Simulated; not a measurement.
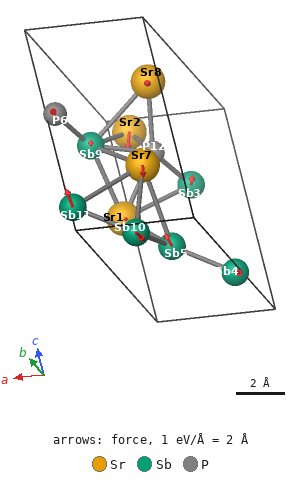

Starting geometry of solid Sr₂Sb₃P (built on the Hg2I3Br-8 type type) with the computed forces as red arrows. Style: ball-and-stick. Shown: the cell of the calculation, reduced to other axes, from a free direction. Lengths and directions refer to the drawn axes.

Case: shaken.

These are results of an electronic-structure code, DFT, PBEsol, plane waves, PAW, not measurements. Set-up: plane-wave cutoff 420 eV; k-point mesh 6 × 2 × 2; occupations fermi dirac; smearing width 0.05 eV; no spin polarisation; cell and atoms relaxed; force threshold 0.01 eV/Å; at most 120 steps.

Question: What follows when this structure is relaxed?

Answer: It isn't relaxed: the largest force vector, on Sr2, is 0.45 eV/Å. The final displacements have little in common with the starting forces (cosine between the two patterns −0.03). The atom that moves furthest relative to the cell is Sb5 (1.13 Å along [−1 −2 0]). By element the largest moves are Sb 1.13 Å, Sr 0.96 Å, P 0.62 Å. The volume changes by −4.4 %, with a 5.090 → 5.255 Å (+3.3 %), b 7.703 → 7.495 Å (−2.7 %), c 10.119 → 9.815 Å (−3.0 %), α 82.5° → 72.4°, β 77.4° → 76.4°, γ 76.2° → 85.3°. Among the contacts that change: Sb5–Sr7 5.609 → 3.520 Å, Sr1–Sb10 5.408 → 3.490 Å, Sb5–Sr7 (another image) 3.673 → 5.535 Å, Sb5–Sb11 5.137 → 3.330 Å. Bond angles that change, for instance: Sb9–P12–Sb9 134.0° → 158.9°, Sr7–P6–Sr8 88.6° → 69.8°, Sr2–P12–Sr7 152.6° → 168.9°. The space group stays P1 (No. 1). After 25 accepted moves (33 points after the start) the energy has fallen by 59.1 meV per atom. The largest force component goes from 0.44 to 0.0051 eV/Å. The pressure goes from −0.65 to −0.01 GPa. The line search rejected the trial steps at points 4, 11, 19, 21, 28, 31 of the run, counted from 0. At 2 points the geometry stayed and the basis and grid were re-selected for the new cell (energy shift of 0.5 meV per atom at most each time).

A run of the PBEsol relaxation behind this (12 atoms in its input) took 1.7 min of wall time on one NVIDIA H100 GPU, with 2 threads of AMD EPYC 7R13 (Zen 3). The host was shared, so the time is rough. The program was a development build.
